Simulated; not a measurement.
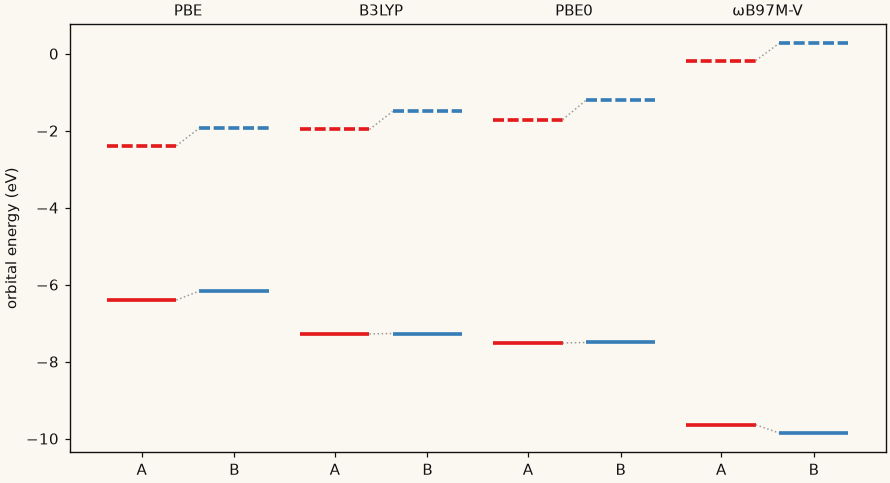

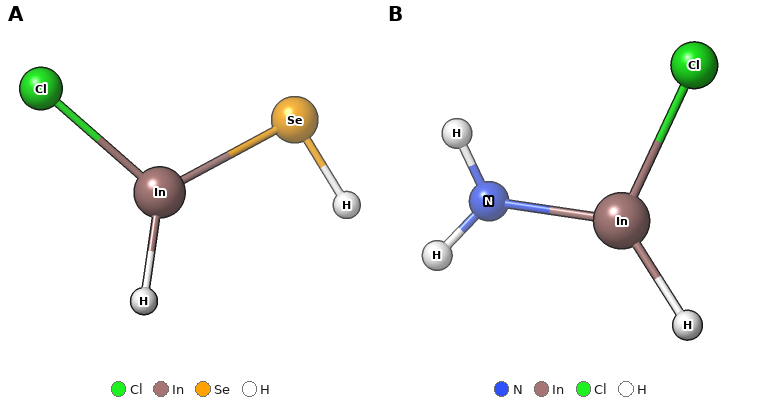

One change: A, InH₂SeCl (SMILES [Cl][InH][SeH]), becomes B, InNH₃Cl (SMILES [NH2][InH][Cl]). SeH on In is replaced by NH₂. HOMO (solid) and LUMO (dashed) computed in def2-TZVPP at PBE0-D4/def2-TZVP geometries, both minima by their frequencies, gas phase. Empty levels above zero depend strongly on the basis.

> What does the change do to HOMO and LUMO?

PBE: the HOMO rises by 0.24 eV, the LUMO rises by 0.46 eV, and the separation goes from 4.01 to 4.23 eV. B3LYP: the HOMO hardly moves, the LUMO rises by 0.47 eV, and the separation goes from 5.31 to 5.77 eV. PBE0: the HOMO hardly moves, the LUMO rises by 0.50 eV, and the separation goes from 5.80 to 6.29 eV. ωB97M-V: the HOMO falls by 0.21 eV, the LUMO rises by 0.44 eV, and the separation goes from 9.46 to 10.12 eV.

> Do the functionals agree on the effect?

Not on every direction; the HOMO shift lies between −0.21 and 0.24 eV and the LUMO shift between 0.44 and 0.50 eV, while the separations themselves differ by up to 5.9 eV between functionals.

Known limits of this run: core potentials past krypton; spin-orbit coupling is left out, and with In it can shift these values.
